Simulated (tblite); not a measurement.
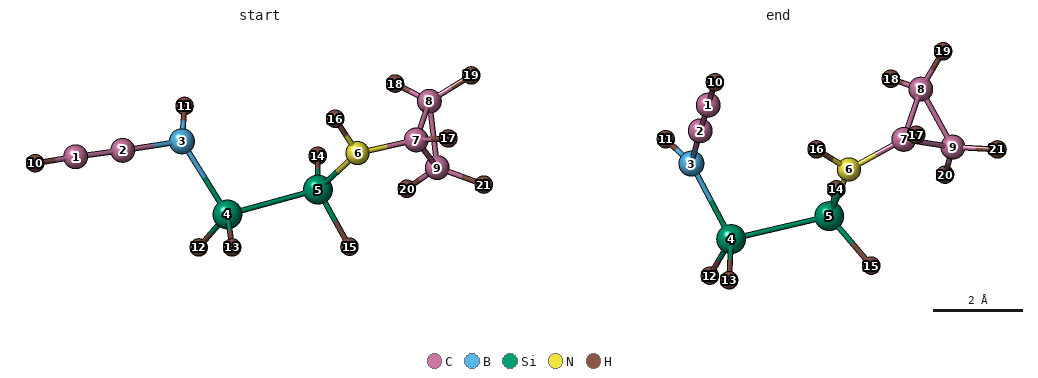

The structure of C$_{5}$H$_{12}$BNSi$_{2}$ before (left) and after (right) a relaxation, at one scale.

The picture is a ball-and-stick view, seen at a tilt.

Level of theory: tblite, GFN2-xTB geometry optimisation, gas phase. 

Describe what moved and what it gained.

The largest move after the best rigid fit is that of H10, 4.14 Å. By element the largest moves are H 4.14 Å, C 2.85 Å, Si 0.90 Å, B 0.84 Å, N 0.81 Å. Some distances before and after: Si5–C9 2.773 → 3.237 Å, Si4–Si5 2.238 → 2.324 Å, C2–B3 1.540 → 1.496 Å, Si5–N6 1.763 → 1.720 Å. Among the angles between lasting bonds that change: Si5–N6–C7 111.4° → 127.2°, H12–Si4–H13 114.0° → 103.0°, Si4–Si5–H15 105.8° → 116.4°. After 181 geometry steps the energy has fallen by 26.3 kcal/mol. Cost: 1.6 s on 1 thread of Arm Neoverse V2 (shared host).
